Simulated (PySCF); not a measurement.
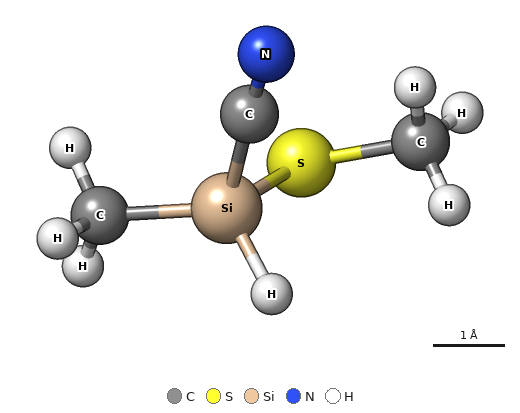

Figure 1. The structure as given in the input (ball-and-stick view, seen at a tilt). Bond lengths as drawn: C–H 1.06 to 1.13 Å, C–N 1.16 Å, C–S 1.84 Å, C–Si 1.84 to 1.87 Å, H–Si 1.47 Å and S–Si 2.16 Å.

Geometry relaxation of C$_{3}$H$_{7}$NSSi

System: C$_{3}$H$_{7}$NSSi.
Method: PBE0-D3(BJ)/def2-SVP geometry optimisation, gas phase (PySCF 2.14.0).

It belongs to a series of runs on one base structure; here: constitutional isomer.

### The input
```
{"job": {"xc": "PBE0", "basis": "def2-SVP", "d3": "d3bj", "grid": 1, "shake": 0.01, "kind": "geom"}, "charge": 0, "multiplicity": 1}
C      2.436670     0.210950    -0.181980
S      0.954090     0.182930    -1.278940
Si    -0.568650    -0.456770     0.108550
C     -2.203720    -0.300120    -0.713650
C     -0.436770     0.714160     1.559290
N     -0.308010     1.463070     2.434490
H      3.249580     0.604040    -0.787240
H      2.245160     0.914920     0.639860
H      2.636670    -0.757740     0.193170
H     -0.216540    -1.780110     0.655980
H     -3.035540    -0.617440    -0.025260
H     -2.432760     0.722090    -1.007970
H     -2.314360    -0.916850    -1.606610
```

The first line tells a small driver script what to run in PySCF; the rest is the geometry in Å.

Hardware: 1 CPU thread, shared host.

Command:
```bash
OMP_NUM_THREADS=1 python <driver script> task.json out
```

### Output
```
step   0  E = -860.18999102  max force = 0.028643
step   1  E = -860.19312515  max force = 0.007422
step   2  E = -860.19368032  max force = 0.003105
step   3  E = -860.19377805  max force = 0.000674
step   4  E = -860.19380071  max force = 0.000702
step   5  E = -860.19381016  max force = 0.000490
step   6  E = -860.19381254  max force = 0.000143
optimisation converged
```

### Trajectory as extended XYZ (Å, eV, eV/Å), 7 frames, from step=0 to step=6
```
13
Properties=species:S:1:pos:R:3:forces:R:3 step=0 energy=-23406.96190
C     2.4367    0.2109   -0.1820   -1.1850   1.4729  -0.4162
S     0.9541    0.1829   -1.2789   -0.0357  -0.0961   0.2377
Si   -0.5686   -0.4568    0.1085    0.9656   0.4723  -0.3112
C    -2.2037   -0.3001   -0.7137   -1.3574  -0.4474   0.6298
C    -0.4368    0.7142    1.5593   -0.1788  -0.1136  -0.1232
N    -0.3080    1.4631    2.4345    0.0397   0.0938   0.1323
H     3.2496    0.6040   -0.7872    0.3285  -0.0513  -0.2012
H     2.2452    0.9149    0.6399    0.1006  -0.0491   0.0742
H     2.6367   -0.7577    0.1932    0.4698  -1.3734   0.4777
H    -0.2165   -1.7801    0.6560   -0.1264  -0.2964   0.1275
H    -3.0355   -0.6174   -0.0253    0.6143   0.1845  -0.3180
H    -2.4328    0.7221   -1.0080    0.1318   0.4785  -0.0419
H    -2.3144   -0.9169   -1.6066    0.2330  -0.2745  -0.2676
13
Properties=species:S:1:pos:R:3:forces:R:3 step=1 energy=-23407.04718
C     2.3812    0.2611   -0.4774    0.1203  -0.3050   0.1691
S     0.8222    0.2659   -1.4228    0.0503   0.0187   0.0125
Si   -0.4813   -0.3965    0.1133   -0.3816  -0.1274   0.1255
C    -2.2617   -0.3703   -0.4313    0.1229   0.1186  -0.2745
C    -0.3501    0.7652    1.5707    0.1569   0.0348  -0.0139
N    -0.2355    1.4996    2.4616   -0.0171   0.0040   0.0113
H     3.1791    0.5737   -1.1635   -0.0220  -0.0211  -0.0275
H     2.3357    0.9688    0.3605   -0.0123   0.0615   0.0159
H     2.6129   -0.7507   -0.0883   -0.0397   0.2676  -0.1567
H    -0.1254   -1.7378    0.6584    0.1638   0.0156  -0.0202
H    -2.8816   -0.7049    0.4082   -0.1344  -0.0560   0.0896
H    -2.5646    0.6508   -0.7088   -0.0191  -0.0292   0.0024
H    -2.4322   -1.0362   -1.2925    0.0121   0.0179   0.0665
13
Properties=species:S:1:pos:R:3:forces:R:3 step=2 energy=-23407.06229
C     2.3828    0.2606   -0.4686    0.0151  -0.0431   0.0462
S     0.8130    0.2600   -1.3992    0.0509   0.0302  -0.0184
Si   -0.5000   -0.4043    0.1319   -0.1596  -0.0464   0.0623
C    -2.2725   -0.3698   -0.4447    0.0476   0.0182   0.0138
C    -0.3377    0.7652    1.5819    0.0375  -0.0030  -0.0116
N    -0.2073    1.5031    2.4678    0.0005   0.0002   0.0012
H     3.1654    0.5744   -1.1714   -0.0085   0.0032  -0.0150
H     2.3460    0.9735    0.3675   -0.0092   0.0043  -0.0161
H     2.6262   -0.7440   -0.0914   -0.0132   0.0327  -0.0285
H    -0.1019   -1.7381    0.6694    0.0315   0.0186  -0.0050
H    -2.9192   -0.7063    0.3808   -0.0211   0.0047  -0.0372
H    -2.5707    0.6500   -0.7294    0.0119  -0.0012   0.0033
H    -2.4255   -1.0357   -1.3067    0.0167  -0.0185   0.0048
13
Properties=species:S:1:pos:R:3:forces:R:3 step=3 energy=-23407.06495
C     2.3809    0.2604   -0.4654   -0.0073   0.0245  -0.0150
S     0.8063    0.2624   -1.3852   -0.0094   0.0102  -0.0142
Si   -0.5096   -0.4073    0.1464   -0.0025   0.0043   0.0133
C    -2.2720   -0.3706   -0.4522    0.0016  -0.0099   0.0347
C    -0.3360    0.7650    1.5925   -0.0089  -0.0069  -0.0016
N    -0.1984    1.5044    2.4761    0.0068  -0.0003  -0.0008
H     3.1543    0.5782   -1.1768    0.0028   0.0039   0.0057
H     2.3486    0.9720    0.3716    0.0031  -0.0041  -0.0011
H     2.6282   -0.7445   -0.0979    0.0064  -0.0251   0.0134
H    -0.0961   -1.7363    0.6821   -0.0058   0.0002   0.0017
H    -2.9400   -0.7055    0.3565   -0.0091   0.0059  -0.0203
H    -2.5613    0.6493   -0.7442    0.0105   0.0045  -0.0077
H    -2.4065   -1.0386   -1.3156    0.0118  -0.0072  -0.0081
13
Properties=species:S:1:pos:R:3:forces:R:3 step=4 energy=-23407.06556
C     2.3799    0.2607   -0.4643   -0.0087   0.0155  -0.0172
S     0.8020    0.2658   -1.3785   -0.0123  -0.0007   0.0002
Si   -0.5130   -0.4077    0.1543    0.0361   0.0120   0.0000
C    -2.2700   -0.3719   -0.4567   -0.0141  -0.0110   0.0211
C    -0.3387    0.7651    1.5995   -0.0173  -0.0045   0.0021
N    -0.1990    1.5048    2.4825    0.0068  -0.0008  -0.0010
H     3.1504    0.5824   -1.1772    0.0030   0.0021   0.0050
H     2.3506    0.9689    0.3755    0.0014  -0.0025   0.0045
H     2.6293   -0.7459   -0.1021    0.0038  -0.0147   0.0103
H    -0.0971   -1.7357    0.6903   -0.0087  -0.0024   0.0004
H    -2.9513   -0.7047    0.3413   -0.0002   0.0053  -0.0097
H    -2.5528    0.6481   -0.7553    0.0044   0.0022  -0.0092
H    -2.3918   -1.0412   -1.3214    0.0057  -0.0004  -0.0066
13
Properties=species:S:1:pos:R:3:forces:R:3 step=5 energy=-23407.06582
C     2.3791    0.2613   -0.4620   -0.0014   0.0020  -0.0047
S     0.7997    0.2689   -1.3736   -0.0065  -0.0048   0.0058
Si   -0.5139   -0.4073    0.1592    0.0252   0.0082  -0.0051
C    -2.2673   -0.3731   -0.4618   -0.0091  -0.0033   0.0016
C    -0.3432    0.7650    1.6048   -0.0137  -0.0015   0.0026
N    -0.2027    1.5045    2.4879    0.0044  -0.0010  -0.0005
H     3.1487    0.5870   -1.1740    0.0011   0.0005   0.0033
H     2.3504    0.9656    0.3812    0.0004  -0.0012   0.0033
H     2.6298   -0.7469   -0.1040    0.0007   0.0001   0.0020
H    -0.0993   -1.7353    0.6959   -0.0035  -0.0017  -0.0012
H    -2.9583   -0.7036    0.3283    0.0017   0.0023   0.0008
H    -2.5453    0.6464   -0.7669    0.0002  -0.0007  -0.0058
H    -2.3793   -1.0436   -1.3271    0.0005   0.0011  -0.0020
13
Properties=species:S:1:pos:R:3:forces:R:3 step=6 energy=-23407.06588
C     2.3795    0.2621   -0.4586    0.0017  -0.0035   0.0033
S     0.8007    0.2702   -1.3709    0.0008  -0.0031   0.0046
Si   -0.5139   -0.4069    0.1600    0.0057   0.0024  -0.0038
C    -2.2658   -0.3738   -0.4665   -0.0008   0.0014  -0.0070
C    -0.3476    0.7646    1.6066   -0.0074   0.0006   0.0017
N    -0.2075    1.5035    2.4902    0.0021  -0.0009   0.0001
H     3.1496    0.5907   -1.1686   -0.0001   0.0005   0.0009
H     2.3496    0.9637    0.3869   -0.0007   0.0002   0.0017
H     2.6312   -0.7469   -0.1028   -0.0007   0.0041  -0.0016
H    -0.1013   -1.7353    0.6974    0.0005  -0.0010  -0.0017
H    -2.9607   -0.7025    0.3209    0.0017   0.0008   0.0033
H    -2.5418    0.6451   -0.7755   -0.0010  -0.0014  -0.0025
H    -2.3735   -1.0456   -1.3314   -0.0017  -0.0002   0.0009
```

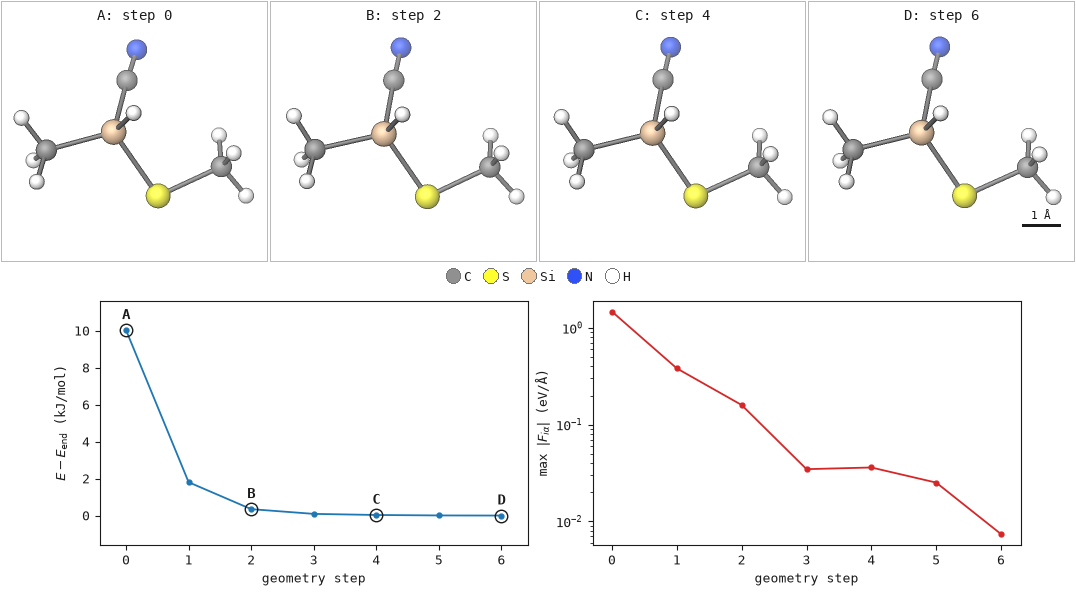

Figure 2. Frames of the relaxation (ball-and-stick view, seen at a tilt) above the curves, on which the letters mark them (steps are counted from 0).

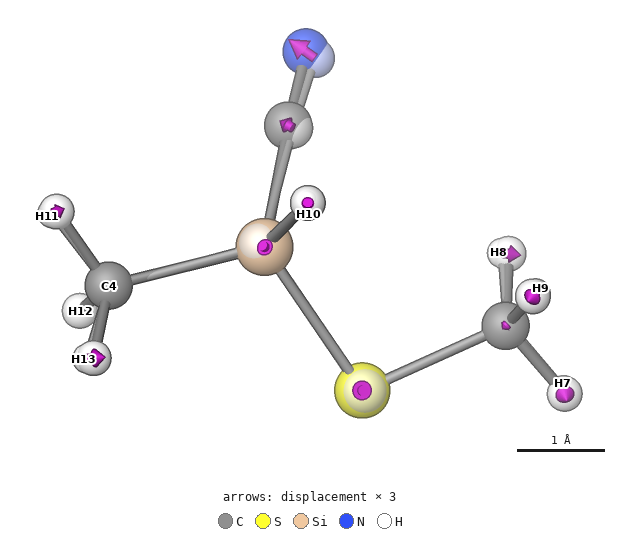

Figure 3. Start (faint) and end (solid) with the displacements as pink arrows, magnified 3 times (ball-and-stick view, seen at a tilt). The two geometries are laid on each other by the best rigid fit. Over 6 geometry steps the energy falls by 10.0 kJ/mol. Largest force component: 1.5 eV/Å at the start, 0.0074 eV/Å at the end. N6 moves most after the best rigid fit: 0.13 Å. By element the largest moves are N 0.13 Å, S 0.09 Å, H 0.09 Å, Si 0.07 Å, C 0.07 Å. Among the contacts that change: C1–H9 1.058 → 1.099 Å, S2–Si3 2.157 → 2.128 Å, C4–H11 1.125 → 1.100 Å, Si3–C4 1.837 → 1.861 Å. Among the angles that change: H7–C1–H9 112.8° → 108.9°, Si3–C4–H13 114.1° → 110.2°, C4–Si3–H10 117.1° → 113.4°. (Atoms are counted from 1 in the order of the input.)

### Key numbers

```json
{"quantity": "outcome", "value": "converged"}
{"quantity": "total energy", "value": "−860.193813 hartree"}
{"quantity": "dipole moment", "value": "2.91 D"}
{"quantity": "point group", "value": "C1"}
{"quantity": "wall time", "value": "37 s"}
{"quantity": "peak memory", "value": "0.51 GiB"}
```

Hardware used: one thread of Intel Xeon Platinum 8488C. The machine was shared with other jobs.
